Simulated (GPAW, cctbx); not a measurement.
# Spherical atoms fitted to a bonded crystal: Mg

Mg, hexagonal, space group P6₃/mmc (No. 194), a = 3.190 Å and c = 5.188 Å. X-ray intensities were simulated from a PBE density from GPAW (a 450 eV cutoff and 8 × 8 × 5 k-points), with known thermal motion and noise (60,000 counts for the strongest reflection, and 1 % on top), and then refined in cctbx with spherical atoms, as is usual. The goodness of fit tells how far the misfit exceeds the noise, for three ranges of the data; d is the spacing of the reflecting planes.

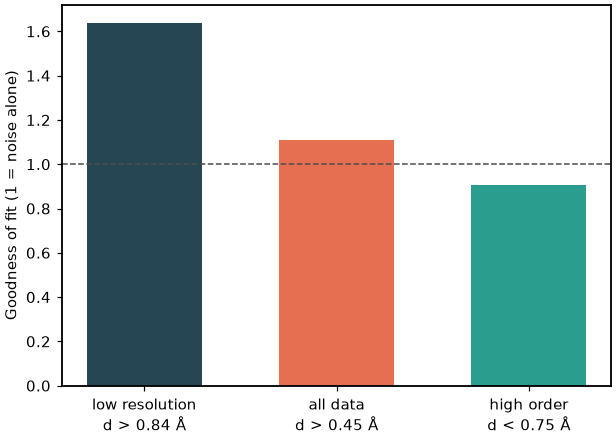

With the low-resolution data alone the goodness of fit is 1.6, with the high-order data 0.9. The shared and shifted outer electrons show at low angles; at high angles the cores do nearly all of the scattering, and they stay spherical. In all three fits the displacement parameters stay within 5 % or three standard uncertainties of the true ones.

| data | unique reflections | goodness of fit | R1 (%) |
| --- | --- | --- | --- |
| low resolution | 24 | 1.64 | 0.41 |
| all data | 124 | 1.11 | 0.41 |
| high order | 90 | 0.90 | 0.46 |

Run times and hardware (Mg), on shared hosts:

| program | run | level | atoms | k-mesh | cutoff | hardware | runs | wall time |
| --- | --- | --- | --- | --- | --- | --- | --- | --- |
| GPAW | SCF and density | PBE | 2 | 8×8×5 | 450 eV | 4 MPI ranks of Intel Xeon Platinum 8259CL at 2.50GHz (Skylake/Cascade Lake) | 1 | 6.6 s |
| cctbx | simulated reflections | – | – | – | – | 1 thread of Intel Xeon Platinum 8259CL at 2.50GHz (Skylake/Cascade Lake) | 1 | 0.28 s |
| cctbx | refinement | – | – | – | – | 1 thread of Intel Xeon Platinum 8259CL at 2.50GHz (Skylake/Cascade Lake) | 3 | 0.35 to 0.36 s each |

Each time is that of one step. Some steps read the files of earlier runs, which need not all be listed here.
